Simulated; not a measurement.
# Transmission over the surface Brillouin zone: Σ5(310) grain boundary in bcc W with O (interstitial)

Electrons pass Σ5(310) grain boundary in bcc W with O (interstitial) along the stacking direction (PBE). Each point is one wave vector in the plane, which is kept on the way through; one spin is counted, at the Fermi level. The mesh has 20 × 20 points. Spin–orbit coupling is left out. The cell repeats in the plane, so there is one such atom to every 16 Å².

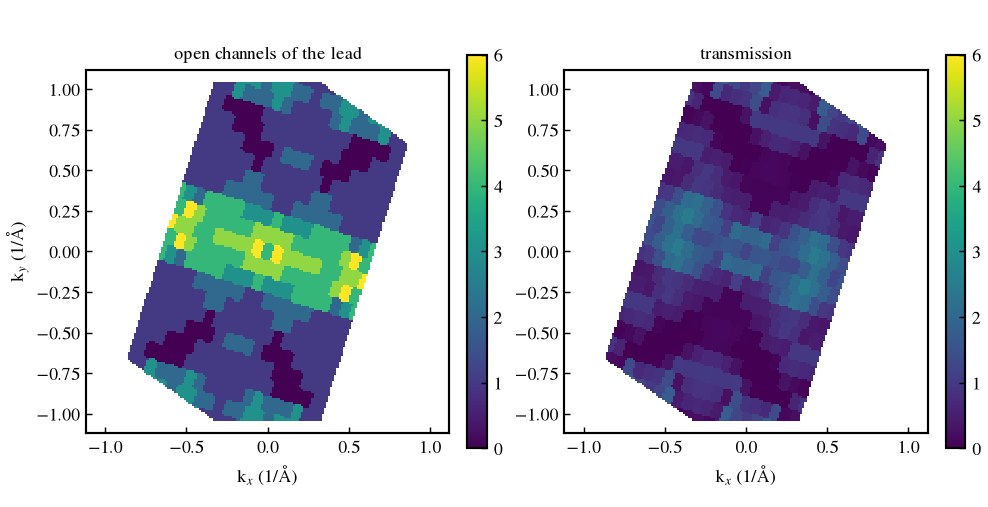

Averaged over the zone the lead offers 1.91 channels a cell and 0.76 passes, 40 %. Over 11 % of the zone the lead has no channel at this energy, so nothing can pass there.

Values given without a source come from calculations.

Cost of the run (SCF and transmission, PBE, W43O, 44 atoms, k-mesh 8×8×1, cutoff 420 eV): 18 min of wall time on 4 threads of Arm Neoverse V1, shared host.
